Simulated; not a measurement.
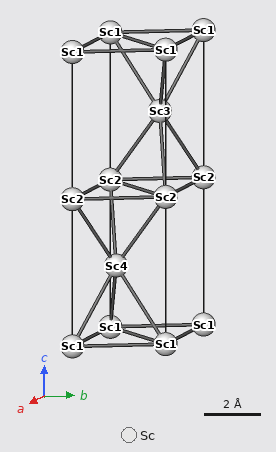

Starting structure of solid Sc (built on the dhcp_194 type). The picture is a ball-and-stick view of the cell of the calculation, seen slightly off an axis.

Case: dhcp type (P6_3/mmc, No. 194).

Theory: DFT PBE, scalar-relativistic, plane waves, PAW.

The input:
```yaml
crystal:
  lattice:
    - [3.3715484507, 0.0, 0.0]
    - [-1.6857742253, 2.9198466084, 0.0]
    - [0.0, 0.0, 10.8739092058]
  atoms:
    - { symbol: Sc, position: [0.0, 0.0, 0.0] }
    - { symbol: Sc, position: [0.0, 0.0, 0.5] }
    - { symbol: Sc, position: [0.3333333333, 0.6666666667, 0.75] }
    - { symbol: Sc, position: [0.6666666667, 0.3333333333, 0.25] }
basis:
  ecutwfc: 420
kpoints:
  mp_grid: { grid: [15, 15, 4] }
hamiltonian:
  xc: pbe
scf:
  occupations: { method: gaussian, width: 0.1 }
output:
  forces: true
  stress: true
  eigenvalues: true
relax:
  adjacent_minimum: "off"
  f_tol: 0.01
  max_steps: 80
  cell: { stress_tol: 0.05 }
```

Predict the outcome.

Answer. Over 3 accepted moves (4 points after the start) the energy falls by 27.4 meV per atom. All forces vanish by symmetry, so only the cell relaxes. The pressure goes from −3.81 to 0.00 GPa. The SCF was repeated once at an unchanged geometry on a basis and grid sized afresh for the cell, which shifted the energy by 0.3 meV per atom at most. The atoms keep their places relative to the cell (all moves are under 0.005 Å). The volume changes by −8.0 %, with a = b 3.372 → 3.290 Å (−2.4 %), c 10.874 → 10.506 Å (−3.4 %). Near-neighbour distances that change, for instance: Sc1–Sc3 3.344 → 3.241 Å, Sc1–Sc1 3.372 → 3.290 Å. The space group stays P6_3/mmc (No. 194). The run took about 70 core-seconds on a shared host.

The structure at the end:

```
Sc
1.0
     3.29035    0.00000    0.00000
    -1.64517    2.84953    0.00000
     0.00000    0.00000   10.50575
Sc
4
Direct
  0.00000 0.00000 0.00000
  0.00000 0.00000 0.50000
  0.33333 0.66667 0.75000
  0.66667 0.33333 0.25000
```

The end point in the same view:

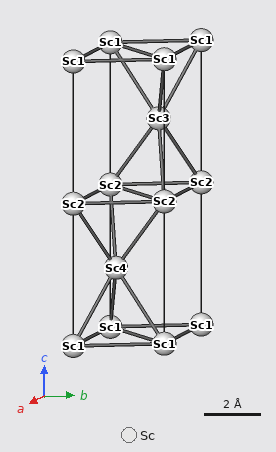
